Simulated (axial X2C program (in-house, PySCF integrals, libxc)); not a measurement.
# Run report: SnSr, relativistic diatomic calculation

SnSr, single determinant with Ω = 2 (not the lowest found). Computed at this level: PBE0, two-component X2C with atomic mean-field Coulomb and Gaunt terms, Sn dyall-cv3z, Sr dyall-cv3z (cores contracted) (axial X2C program (in-house, PySCF integrals, libxc)).

**Input file**
```
{"zs": [50, 38], "q": 0, "bas": ["dyall-cv3z", "dyall-cv3z"], "levels": ["PBE0", "HF", "M06"], "cc": true, "r0": 3.25, "thr": -1.0, "nmax": 90, "npts": 10, "nst": 2, "ntry": 6}
```

The line is the task of a batch: nuclear charges, charge, bases, the levels to run, a first guess of the distance and further settings. This report covers PBE0 with spin-orbit coupling. The log is that of the reference distance 3.163 Å, started from orbitals converged before.

The run was one of a batch that the task file lists, launched with:
```bash
python <driver script> task.json out
```

**Output**
```
two-component X2C + atomic mean field  PBE0
basis functions 262  fitting functions 1333  grid points 5804
iter        total energy     max residual
   1      -9351.450030909     4.52e-06
   2      -9351.450030914     2.88e-06
   3      -9351.450030916     2.15e-06
converged
one-electron -13516.19390056  Coulomb 4123.62504844  exact exchange -66.96579285  xc functional -204.93899096  nuclear repulsion 317.87439164  atomic mean-field constant -4.85078662
```

**The points of the curve**

| R (Å) | E (hartree) | dipole (D; origin at the first atom, positive when the second is positive) | highest filled (eV) | lowest empty (eV) |
| --- | --- | --- | --- | --- |
| 2.752 | −9351.434651 | 3.55 | −3.69 | −2.39 |
| 2.878 | −9351.443609 | 3.72 | −3.77 | −2.46 |
| 2.973 | −9351.447467 | 3.92 | −3.82 | −2.51 |
| 3.068 | −9351.449466 | 4.18 | −3.87 | −2.55 |
| 3.163 | −9351.450031 | 4.47 | −3.92 | −2.60 |
| 3.274 | −9351.449331 | 4.83 | −3.96 | −2.65 |
| 3.384 | −9351.447560 | 5.22 | −4.00 | −2.71 |
| 3.527 | −9351.444224 | 5.72 | −4.04 | −2.80 |
| 3.701 | −9351.439228 | 6.15 | −4.02 | −2.93 |

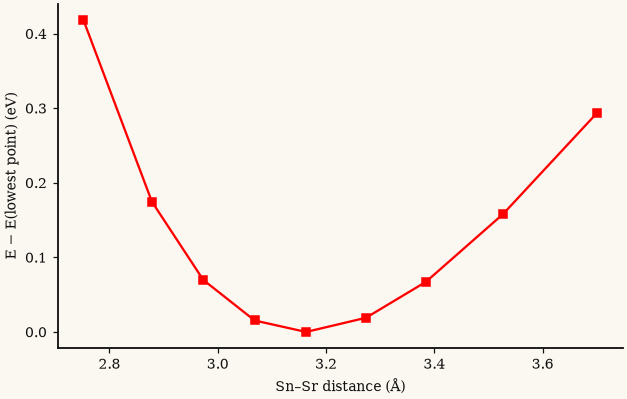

Energy at 9 bond lengths, for one set of occupations held fixed; the line joins the points. A polynomial of degree 6 through 9 points gives rₑ = 3.160 Å, ωₑ = 133.2 cm⁻¹, ωₑxₑ = 0.28 cm⁻¹ and Bₑ = 0.03328 cm⁻¹. The minimum lies 0.94 eV below Sn + Sr, each computed as one determinant at the same level.

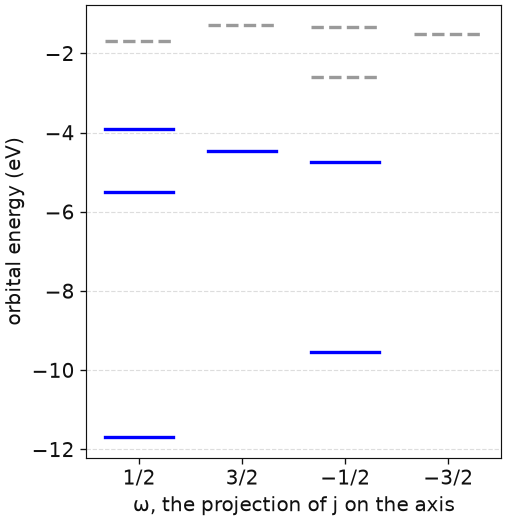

Orbital energies near the frontier at 3.16 Å, filled (solid) and empty (dashed). The highest filled spinor (1/2; 48 % Sr s, 22 % Sr p) lies at −3.92 eV, the lowest empty one (−1/2; 59 % Sr s, 34 % Sn p) at −2.60 eV.

**Summary**

| quantity | value |
| --- | --- |
| outcome | converged |
| bond length rₑ | 3.160 Å |
| ωₑ | 133.2 cm⁻¹ |
| energy at the minimum | −9351.45003 hartree |
| depth below the fragments | 0.94 eV |
| hardware | 1 CPU thread, shared host |
| wall time | 16 s |

**Notes**

To bear in mind: 9 of the 10 points asked for were kept.
